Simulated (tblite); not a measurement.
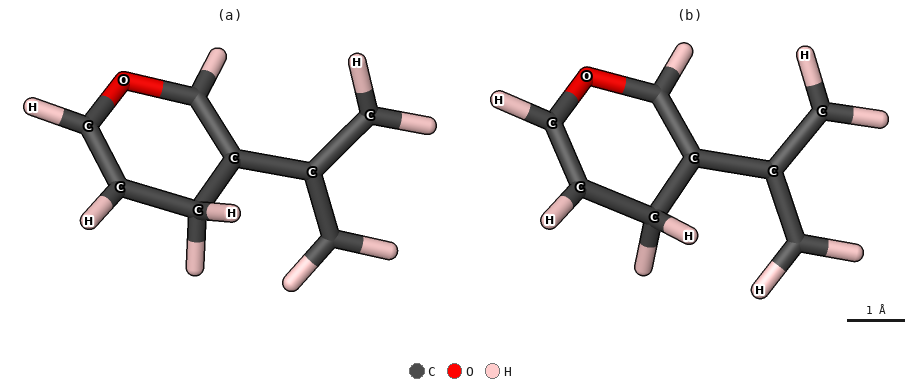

The structure of C₈H₉O (multiplicity 2) before (left) and after (right) a relaxation, at one scale.

A stick model, seen at a tilt.

These are results of tblite 0.8.0, GFN2-xTB geometry optimisation, gas phase, not measurements. 

### Summarise the run.

The largest move after the best rigid fit is that of an H atom, 0.48 Å. Largest moves by element: H 0.48 Å, C 0.28 Å, O 0.14 Å. Some distances before and after: C–C 1.455 → 1.382 Å, C–C 1.323 → 1.381 Å, C–C 1.356 → 1.332 Å, C–H 1.097 → 1.075 Å. Among the angles between lasting bonds that change: C–C–C 113.1° → 109.7°, C–O–C 118.1° → 115.7°, C–C–H 125.7° → 123.3°. Among other motions, torsion angles change about C–C by about 20°. Over 110 geometry steps the energy falls by 0.274 eV. The run took 0.57 s on 1 thread of Arm Neoverse V2, with other jobs on the host.
